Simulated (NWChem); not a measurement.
**CH$_{4}$ClNSi: energy and gradient calculation**

System: CH$_{4}$ClNSi, SMILES N=C([SiH3])Cl.
Method: HF/STO-3G, RHF (NWChem 7.3.0).

The geometry comes from this level: PBE0-D4/def2-TZVP.

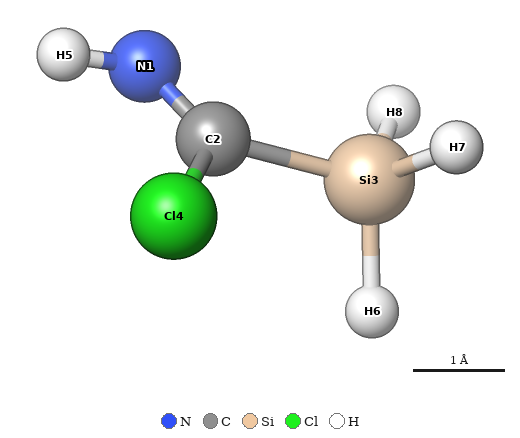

Figure 1. The structure (ball-and-stick view, seen at a tilt; atoms are numbered from 1 in the order of the input).

Key numbers

| quantity | value |
| --- | --- |
| outcome | converged |
| total energy | −833.623191 hartree |
| basis functions | 32 |
| largest force | 1.988 eV/Å |
| dipole moment | 1.30 D |
| hardware | 1 thread of Intel Xeon (Sapphire Rapids), 16 GiB of memory available, shared host |
| wall time | 4.8 s |
| peak memory | 0.096 GiB |

Input
```
start ch4clnsi
title "CH4ClNSi hf"
memory stack 880 mb heap 220 mb global 1100 mb

geometry units bohr noautosym nocenter noautoz
  N     -0.25322330     2.74898459    -1.81772756
  C     -0.79085038     0.63381414    -0.92596580
  Si     1.23474705    -1.13062314     1.43675877
  Cl    -3.58877888    -1.05938047    -1.75990194
  H     -1.55070926     3.43457723    -3.06872625
  H      1.93243394    -3.59142450     0.29423036
  H     -0.30897022    -1.55448871     3.73579958
  H      3.49958381     0.41063749     2.00008613
end

basis spherical bse
  * library STO-3G
end

scf
  thresh 1e-08
  maxiter 80
  noprint "final vectors analysis"
end

task scf gradient
```

Command:
```bash
nwchem ch4clnsi.nw > ch4clnsi.out
```

The program's output
```
Northwest Computational Chemistry Package (NWChem) 7.3.0
             --------------------------------------------------------

           Job information
           ---------------

    nwchem branch   = 7.3.0
    use scalapack   = T
    input           = ch4clnsi.nw
    prefix          = ch4clnsi.
    data base       = ./ch4clnsi.db
    status          = startup
    nproc           =        1

           Memory information
           ------------------

    heap     =     28835838 doubles =      220.0 Mbytes
    stack    =    115343355 doubles =      880.0 Mbytes
    global   =    144179200 doubles =     1100.0 Mbytes (distinct from heap & stack)
    total    =    288358393 doubles =     2200.0 Mbytes
    verify   = yes
    hardfail = no

           Directory information
           ---------------------

  0 permanent = .
  0 scratch   = .

                                NWChem Input Module
                                -------------------

                                    CH4ClNSi hf
                                    -----------

                             Geometry "geometry" -> ""
                             -------------------------

 Output coordinates in a.u. (scale by  1.000000000 to convert to a.u.)

  No.       Tag          Charge          X              Y              Z
 ---- ---------------- ---------- -------------- -------------- --------------
    1 N                    7.0000    -0.25322330     2.74898459    -1.81772756
    2 C                    6.0000    -0.79085038     0.63381414    -0.92596580
    3 Si                  14.0000     1.23474705    -1.13062314     1.43675877
    4 Cl                  17.0000    -3.58877888    -1.05938047    -1.75990194
    5 H                    1.0000    -1.55070926     3.43457723    -3.06872625
    6 H                    1.0000     1.93243394    -3.59142450     0.29423036
    7 H                    1.0000    -0.30897022    -1.55448871     3.73579958
    8 H                    1.0000     3.49958381     0.41063749     2.00008613

      Atomic Mass
      -----------

      N                 14.003070
      C                 12.000000
      Si                27.976930
      Cl                34.968850
      H                  1.007825

 Effective nuclear repulsion energy (a.u.)     195.4026276247

            Nuclear Dipole moment (a.u.)
            ----------------------------
        X                 Y               Z
 ---------------- ---------------- ----------------
   -46.6681093700   -12.0931134700   -25.1222081000

            XYZ format geometry
            -------------------
     8
 geometry
 N                    -0.13400001     1.45470010    -0.96190007
 C                    -0.41850003     0.33540002    -0.49000003
 Si                    0.65340005    -0.59830004     0.76030005
 Cl                   -1.89910013    -0.56060004    -0.93130007
 H                    -0.82060006     1.81750013    -1.62390011
 H                     1.02260008    -1.90050014     0.15570001
 H                    -0.16350001    -0.82260006     1.97690014
 H                     1.85190013     0.21730002     1.05840008

 ==============================================================================
                                internuclear distances
 ------------------------------------------------------------------------------
       center one      |      center two      | atomic units |       a.u.
 ------------------------------------------------------------------------------
    2 C                |   1 N                |     2.35759  |     2.35759
    3 Si               |   2 C                |     3.57753  |     3.57753
    4 Cl               |   2 C                |     3.37502  |     3.37502
    5 H                |   1 N                |     1.92834  |     1.92834
    6 H                |   3 Si               |     2.80137  |     2.80137
    7 H                |   3 Si               |     2.80148  |     2.80148
    8 H                |   3 Si               |     2.79684  |     2.79684
 ------------------------------------------------------------------------------
                         number of included internuclear distances:          7
 ==============================================================================

 ==============================================================================
                                 internuclear angles
 ------------------------------------------------------------------------------
        center 1       |       center 2       |       center 3       |  degrees
 ------------------------------------------------------------------------------
    2 C                |   1 N                |   5 H                |   114.26
    1 N                |   2 C                |   3 Si               |   124.28
    1 N                |   2 C                |   4 Cl               |   123.07
    3 Si               |   2 C                |   4 Cl               |   112.65
    2 C                |   3 Si               |   6 H                |   107.75
    2 C                |   3 Si               |   7 H                |   107.73
    2 C                |   3 Si               |   8 H                |   108.65
    6 H                |   3 Si               |   7 H                |   109.82
    6 H                |   3 Si               |   8 H                |   111.38
    7 H                |   3 Si               |   8 H                |   111.36
 ------------------------------------------------------------------------------
                            number of included internuclear angles:         10
 ==============================================================================

 Summary of "ao basis" -> "" (spherical)
 ------------------------------------------------------------------------------
       Tag                 Description            Shells   Functions and Types
 ---------------- ------------------------------  ------  ---------------------
 *                           STO-3G                   on all atoms

                      Basis "ao basis" -> "ao basis" (spherical)
                      -----
  [basis functions not shown]

 Summary of "ao basis" -> "ao basis" (spherical)
 ------------------------------------------------------------------------------
       Tag                 Description            Shells   Functions and Types
 ---------------- ------------------------------  ------  ---------------------
 N                           STO-3G                  3        5   2s1p
 C                           STO-3G                  3        5   2s1p
 Si                          STO-3G                  5        9   3s2p
 Cl                          STO-3G                  5        9   3s2p
 H                           STO-3G                  1        1   1s

                                 NWChem SCF Module
                                 -----------------

                                    CH4ClNSi hf

  ao basis        = "ao basis"
  functions       =    32
  atoms           =     8
  closed shells   =    24
  open shells     =     0
  charge          =   0.00
  wavefunction    = RHF
  input vectors   = atomic
  output vectors  = ./ch4clnsi.movecs
  use symmetry    = F
  symmetry adapt  = F

 Summary of "ao basis" -> "ao basis" (spherical)
 ------------------------------------------------------------------------------
       Tag                 Description            Shells   Functions and Types
 ---------------- ------------------------------  ------  ---------------------
 N                           STO-3G                  3        5   2s1p
 C                           STO-3G                  3        5   2s1p
 Si                          STO-3G                  5        9   3s2p
 Cl                          STO-3G                  5        9   3s2p
 H                           STO-3G                  1        1   1s

 Forming initial guess at       0.0s

      Superposition of Atomic Density Guess
      -------------------------------------

 Sum of atomic energies:        -832.66329842

      Non-variational initial energy
      ------------------------------

 Total energy =    -833.002020
 1-e energy   =   -1546.174474
 2-e energy   =     517.769827
 HOMO         =      -0.193627
 LUMO         =       0.223326

 Starting SCF solution at       0.1s

 ----------------------------------------------
         Quadratically convergent ROHF

 Convergence threshold     :          1.000E-08
 Maximum no. of iterations :           80
 Final Fock-matrix accuracy:          1.000E-10
 ----------------------------------------------

              iter       energy          gnorm     gmax       time
             ----- ------------------- --------- --------- --------
                 1     -833.5173425491  1.05D+00  4.50D-01      0.3
                 2     -833.6122371620  2.55D-01  1.41D-01      0.5
                 3     -833.6218119565  7.51D-02  3.69D-02      0.6
                 4     -833.6231874797  4.81D-03  2.00D-03      1.1
                 5     -833.6231906081  6.39D-06  1.85D-06      2.0
                 6     -833.6231906081  4.38D-10  3.92D-10      2.8

       Final RHF  results
       ------------------

         Total SCF energy =   -833.623190608061
      One-electron energy =  -1543.468694611158
      Two-electron energy =    514.442876378403
 Nuclear repulsion energy =    195.402627624694

        Time for solution =      2.7s

             Final eigenvalues
             -----------------

              1
    1 -103.6800
    2  -68.0228
    3  -15.3648
    4  -11.1138
    5  -10.3662
    6   -7.8100
    7   -7.8048
    8   -7.8048
    9   -6.0015
   10   -4.0269
   11   -4.0267
   12   -4.0266
   13   -1.2042
   14   -1.0183
   15   -0.7862
   16   -0.6740
   17   -0.5833
   18   -0.5118
   19   -0.4923
   20   -0.4482
   21   -0.4343
   22   -0.3830
   23   -0.3623
   24   -0.3447
   25    0.2691
   26    0.3462
   27    0.4665
   28    0.4885
   29    0.5467
   30    0.5519
   31    0.6986
   32    0.9882

 center of mass
 --------------
 x =  -1.07965899 y =  -0.25691037 z =  -0.59073297

 moments of inertia (a.u.)
 ------------------
         424.849833958120         -41.907782453653        -237.682929168693
         -41.907782453653         629.519677815702          88.088570085078
        -237.682929168693          88.088570085078         618.680082758820

  Mulliken analysis of the total density
  --------------------------------------

    Atom       Charge   Shell Charges
 -----------   ------   -------------------------------------------------------
    1 N    7     7.30   2.00  1.65  3.66
    2 C    6     6.01   1.99  1.25  2.76
    3 Si  14    13.27   2.00  1.99  5.89  1.18  2.21
    4 Cl  17    17.21   2.00  2.00  5.99  1.96  5.26
    5 H    1     0.81   0.81
    6 H    1     1.13   1.13
    7 H    1     1.13   1.13
    8 H    1     1.13   1.13

       Multipole analysis of the density wrt the origin
       ------------------------------------------------

     L   x y z        total         open         nuclear
     -   - - -        -----         ----         -------
     0   0 0 0     -0.000000      0.000000     48.000000

     1   1 0 0      0.421787      0.000000    -46.668109
     1   0 1 0     -0.020395      0.000000    -12.093113
     1   0 0 1      0.287691      0.000000    -25.122208

     2   2 0 0    -29.125662      0.000000    262.976149
     2   1 1 0     -3.088415      0.000000     26.858396
     2   1 0 1      0.074672      0.000000    150.995093
     2   0 2 0    -27.674367      0.000000    119.563645
     2   0 1 1     -1.320110      0.000000    -46.129268
     2   0 0 2    -25.673127      0.000000    137.286799

                              NWChem Gradients Module
                              -----------------------

                                    CH4ClNSi hf

  wavefunction    =   RHF

                         RHF ENERGY GRADIENTS

    atom               coordinates                        gradient
                 x          y          z           x          y          z
   1 N      -0.253223   2.748985  -1.817728   -0.024692  -0.019445  -0.004720
   2 C      -0.790850   0.633814  -0.925966   -0.018141   0.022896  -0.025312
   3 Si      1.234747  -1.130623   1.436759   -0.012967   0.012635  -0.015989
   4 Cl     -3.588779  -1.059380  -1.759902    0.021865   0.008839   0.009092
   5 H      -1.550709   3.434577  -3.068726    0.019452  -0.008369   0.017647
   6 H       1.932434  -3.591425   0.294230    0.007248  -0.028305  -0.012719
   7 H      -0.308970  -1.554489   3.735800   -0.017861  -0.005481   0.025839
   8 H       3.499584   0.410637   2.000086    0.025095   0.017231   0.006162

                 ----------------------------------------
                 |  Time  |  1-e(secs)   |  2-e(secs)   |
                 ----------------------------------------
                 |  CPU   |       0.00   |       1.04   |
                 ----------------------------------------
                 |  WALL  |       0.00   |       1.04   |
                 ----------------------------------------

 Task  times  cpu:        3.8s     wall:        3.8s
 Total times  cpu:        3.9s     wall:        3.9s
```

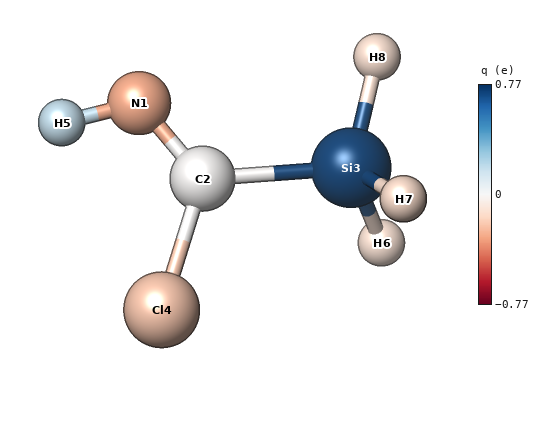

Figure 2. Mulliken charges, as the colour of each atom (ball-and-stick view, seen at a tilt; atoms are numbered from 1 in the order of the input). By element: N −0.30, C −0.01, Si +0.73, Cl −0.21 and H −0.13 to +0.19 e.
